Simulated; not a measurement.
Input

```
crystal:
  lattice:
    - [-1.4851571166, 1.8720763717, 7.0853970221]
    - [1.4851571166, -1.8720763717, 7.0853970221]
    - [1.4851571166, 1.8720763717, -7.0853970221]
  atoms:
    - { symbol: Pt, position: [0.0, 0.0, 0.0] }
    - { symbol: Au, position: [0.6980022794, 0.6980022794, 0.0] }
    - { symbol: Au, position: [0.3019977206, 0.3019977206, 0.0] }
    - { symbol: O, position: [0.5, 0.0, 0.5] }
    - { symbol: O, position: [0.0952875426, 0.5952875426, 0.5] }
    - { symbol: O, position: [0.9047124574, 0.4047124574, 0.5] }
kpoints:
  mp_grid: { grid: [10, 10, 10] }
hamiltonian:
  xc: r2scan
  dispersion: rvv10
scf:
  occupations: { method: fermi_dirac, width: 0.03 }
relax:
  f_tol: 0.01
  cell: {}
  max_steps: 120
output:
  write_density: true
  write_potential: true
  elf: true
  volumetric_format: npy
```

Command:

```sh
dft run input.yaml --threads 2 --pin off --max-ram 29491MiB --backend cpu --events-out ev --progress --plain --runs-dir out
```

Below, planes, directions and counts refer to the conventional cell (a = 2.98 Å, b = 3.77 Å, c = 14.03 Å, α = 90.00°, β = 90.00°, γ = 90.00°).

The fields are those of the relaxed geometry.

Space group Immm; a cell that goes back to a database of computed crystals (as listed there, or changed since), not necessarily the ambient phase; started from the NaPr2Se3-71 prototype, which need not be the ambient phase.

Computed with DFT, r2SCAN+rVV10, plane waves, PAW.

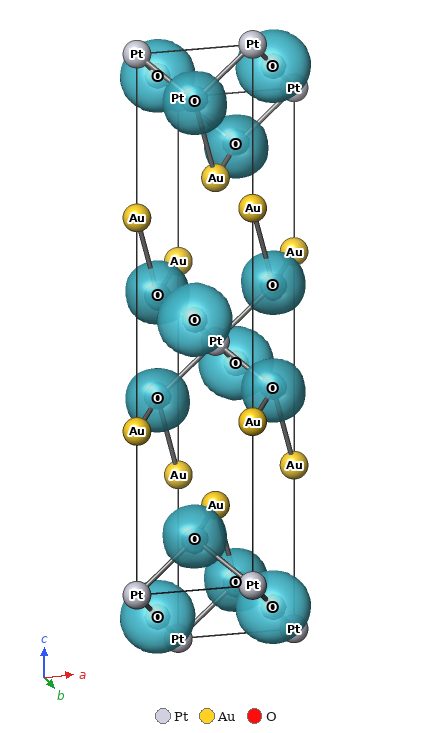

PtAu₂O₃. Isosurface of the electron localisation function at 0.65 (cyan), seen at an oblique angle. Only the valence region is drawn (cores and ρ < 0.01 e/Å³ removed). Sticks mark near contacts.

In a PAW calculation such maps are meaningful between the atoms, not at the nuclei.

Describe the localisation domains.

The ELF exceeds this value in six regions wrapped around O (the valence shell of each), counted in one cell of 12 atoms. Any copies at cell faces, edges or corners count once. Along the contacts the grid gives the following. Pt–O (1.88 Å): the ELF peaks at about 0.75 in the valence shell of O, 0.6 Å from its nucleus, and is about 0.20 at the midpoint. Au–O (2.36 Å): the ELF peaks at about 0.85 in the valence shell of O, 0.6 Å from its nucleus, and drops to about 0.10 between the two atoms.

Cost: a run of the r2SCAN+rVV10 relaxation behind this (6 atoms in its input) took 2.9 min of wall time on 2 threads of AMD EPYC 7R13 (Zen 3), with a peak memory of 1.1 GiB. The host was shared, and the program was a development build.
